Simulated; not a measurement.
CH₇FSi: several calculations on one system

**1. Relaxation**

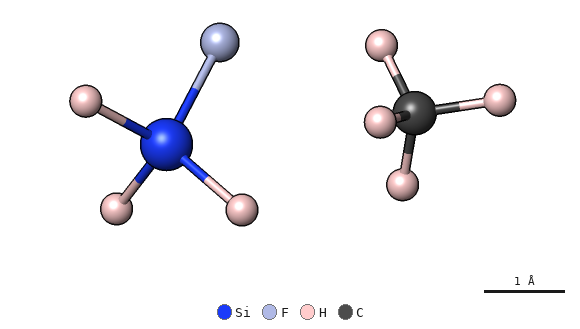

Starting structure of CH7FSi. The picture is a ball-and-stick view, seen at a tilt.

The run was meant to prepare an end point of a later path (reaction) calculation, from a guessed geometry; whether the relaxed structure still is that end point isn't judged here.

These are results of RKS B3LYP-D4/def2-TZVP, not measurements.

Input
```yaml
crystal:
  periodic: [false, false, false]
  atoms:
    - { symbol: Si, position_ang: [-0.738744, 0.704027, -1.237598] }
    - { symbol: F, position_ang: [0.895659, 0.872532, -1.179352] }
    - { symbol: H, position_ang: [-1.032487, 0.095307, -2.552487] }
    - { symbol: H, position_ang: [-1.293746, -0.140428, -0.182167] }
    - { symbol: H, position_ang: [-1.301622, 2.06716, -1.151932] }
    - { symbol: H, position_ang: [1.381382, -0.0778, 0.721256] }
    - { symbol: C, position_ang: [0.689802, -0.71236, 1.248901] }
    - { symbol: H, position_ang: [-0.118743, -0.12725, 1.679836] }
    - { symbol: H, position_ang: [1.230235, -1.203471, 2.061929] }
    - { symbol: H, position_ang: [0.288464, -1.477718, 0.591714] }
basis:
  gaussian: { orbitals: def2-TZVP }
hamiltonian:
  xc: b3lyp
  dispersion: d4
relax:
  f_tol: 0.03
  max_steps: 50
```

Launched with:
```bash
dft run input.yaml --threads 4 --pin off --max-ram 5120MiB --backend cpu --events-out ev --progress --plain --runs-dir out
```

Question: Where does the relaxation end?

Answer: Over 5 geometry steps the energy falls by 0.267 eV. The largest force component goes from 1.1 to 0.0033 eV/Å. The atom that moves furthest after the best rigid fit is H10 (0.61 Å). Largest moves by element: H 0.61 Å, Si 0.45 Å, C 0.44 Å, F 0.31 Å. Some distances before and after: Si1–F2 1.644 → 1.607 Å, Si1–H4 1.461 → 1.476 Å, H6–C7 1.077 → 1.089 Å. Bond angles that change, for instance: F2–Si1–H4 114.3° → 108.4°, F2–Si1–H3 105.7° → 108.1°. The run took 14 s on 4 threads of Arm Neoverse N1, with other jobs on the host, peak memory 0.26 GiB.

History of the run:

```
step  E − E(0), eV  largest force component, eV/Å
   0        0.0000                         1.0955
   1       -0.1973                         0.7657
   2       -0.2493                         0.3023
   3       -0.2652                         0.1227
   4       -0.2666                         0.0547
   5       -0.2670                         0.0033
```

The structure at the end:

```xyz
10

Si   -0.9018    0.9242   -1.5960
F     0.6886    1.0004   -1.3778
H    -1.1552    0.3494   -2.9332
H    -1.4757    0.0649   -0.5420
H    -1.4448    2.2952   -1.5053
H     1.3336   -0.2708    0.8623
C     0.8588   -0.9259    1.5905
H     0.0494   -0.3926    2.0881
H     1.5916   -1.2434    2.3313
H     0.4557   -1.8014    1.0824
```

After the run, drawn alike:

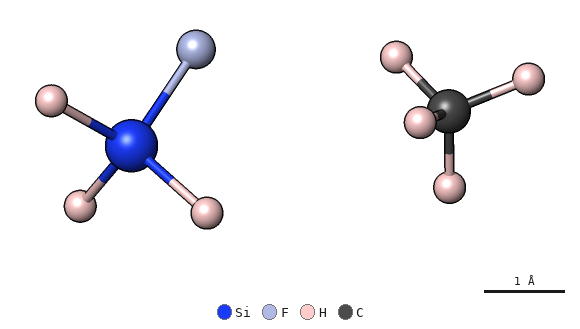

**2. Relaxation**

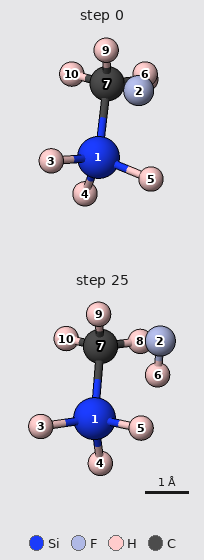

The structure of CH$_{7}$FSi before (top) and after (bottom) a relaxation, at one scale.

Style: ball-and-stick. Shown from a free direction.

The run was meant to prepare an end point of a later path (reaction) calculation, from a guessed geometry; whether the relaxed structure still is that end point isn't judged here.

Computed with RKS B3LYP-D4/def2-TZVP. Settings: no spin polarisation; force threshold 0.03 eV/Å; at most 50 steps.

> What changed between the two?

After 19 accepted moves (25 points after the start) the energy has fallen by 0.194 eV. The largest force component goes from 0.95 to 0.013 eV/Å. The line search rejected the trial steps at points 2, 8, 12, 17, 20, 22 of the run, counted from 0. H6 moves most after the best rigid fit: 1.01 Å. By element the largest moves are H 1.01 Å, F 0.63 Å, C 0.23 Å, Si 0.15 Å. Near-neighbour distances that change, for instance: F2–H6 0.911 → 0.932 Å, Si1–H5 1.478 → 1.497 Å, Si1–C7 1.877 → 1.870 Å. Among the angles between lasting bonds that change: Si1–C7–H9 115.7° → 110.7°, H4–Si1–C7 107.1° → 112.2°, H9–C7–H10 104.8° → 108.3°. The run took 55 s on 4 threads of Arm Neoverse N1, with other jobs on the host, peak memory 0.26 GiB.

**3. Path**

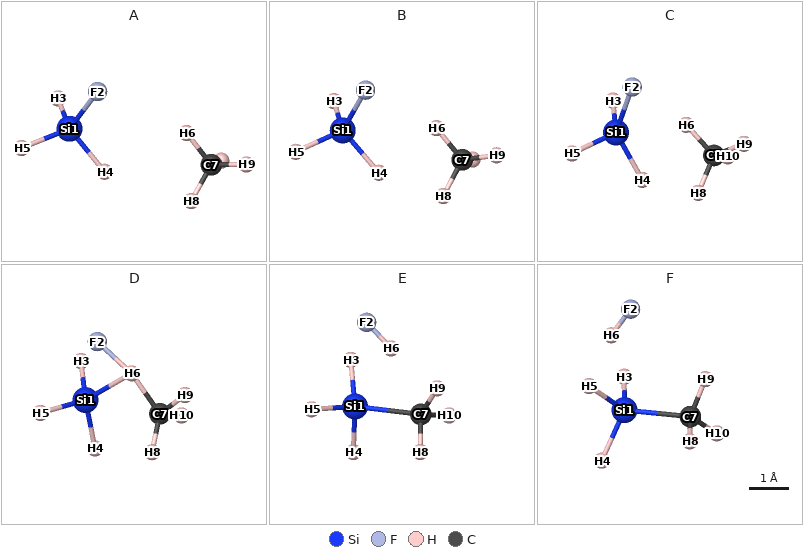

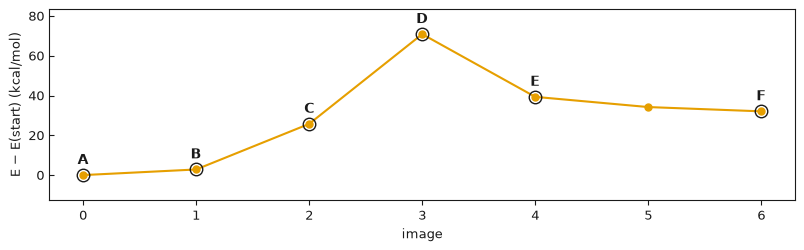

A search for the minimum-energy path of CH₇FSi, made up at the start of SiH₃F and CH4 by the nudged elastic band. Images are numbered from 0 (start) to 6 (end). Frames A to F are images 0, 1, 2, 3, 4, 6. A ball-and-stick model, seen at a tilt.

All numbers below come from RKS B3LYP-D4/def2-TZVP. Set-up: 5 movable images; climbing image; force threshold 0.03 eV/Å; iteration limit 60; starting path through a guess of the saddle point.

Describe the mechanism and the energy profile.

Answer. The highest point, image 3, lies 70.9 kcal/mol above the start and 38.8 kcal/mol above the end; the end is at +32.0 kcal/mol relative to the start. Breaking: H6–C7 (1.09 → 1.32 at the top → 3.18 Å), Si1–F2 (1.61 → 1.99 at the top → 3.50 Å). Forming: F2–H6 (2.66 → 1.22 at the top → 0.93 Å), Si1–C7 (4.08 → 2.15 at the top → 1.87 Å). The band converged in 14 iterations. The largest component of the band force went from 16 to 0.023 eV/Å. The climbing image converged on the top of the path. Its vibrational analysis gives one imaginary mode (1066i cm⁻¹), as a transition state must have.

Limits of the set-up: the start holds two separate molecules, 2.7 Å apart at their closest, whose relative position is a soft coordinate.

The run took 2.5 min on 4 threads of Arm Neoverse N1, with other jobs on the host, peak memory 0.27 GiB.
